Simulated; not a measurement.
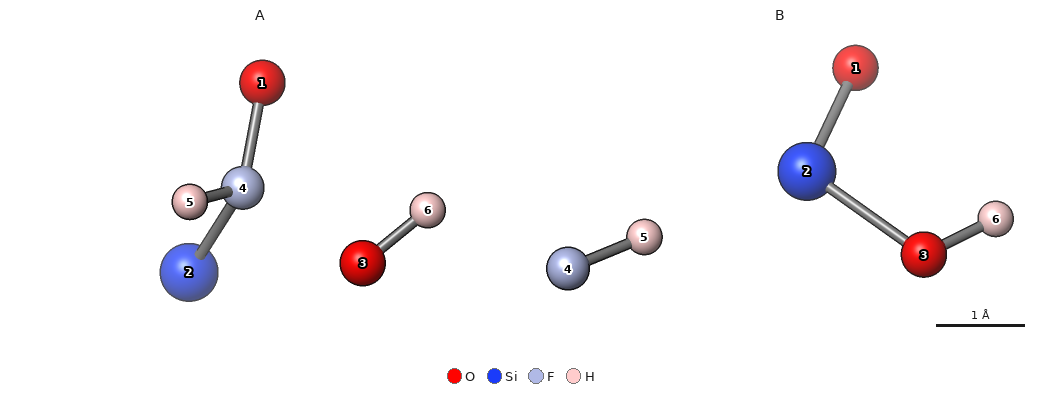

Two geometries of SiH2O2F (charge −1), drawn at one scale. One is the start of a relaxation, the other its converged end. The picture is a ball-and-stick view, seen at a tilt.

Method: RKS PBE-D4/def2-SVPD. Settings: force threshold 0.03 eV/Å; at most 250 steps.

> Which geometry has the lower energy?

Structure B is the relaxed one. After 24 accepted moves (25 points after the start) the energy has fallen by 449.5 kcal/mol. Largest force component: 12 eV/Å at the start, 0.012 eV/Å at the end. The line search rejected the trial step at point 22 of the run, counted from 0. The atom that moves furthest after the best rigid fit is F4 (2.52 Å). Largest moves by element: F 2.52 Å, Si 1.84 Å, O 1.23 Å, H 0.88 Å. Among the contacts that change: O1–F4 1.260 → 4.458 Å, O3–F4 1.687 → 4.085 Å, Si2–F4 1.638 → 3.123 Å, O1–Si2 2.472 → 1.596 Å. New bonds form: O1–Si2 (2.47 → 1.60 Å), Si2–O3 (2.58 → 1.76 Å). Bonds break: O1–F4 (1.26 → 4.46 Å), Si2–F4 (1.64 → 3.12 Å).

Timing: the run behind this (6 atoms in its input) needed 36 s of wall time on 2 threads of Arm Neoverse V2. The command was `dft run in.yaml --threads 2 --pin off --events-out ev --progress --plain --max-ram 4352MiB`. The host was shared, so the time is rough. The program was a development build.
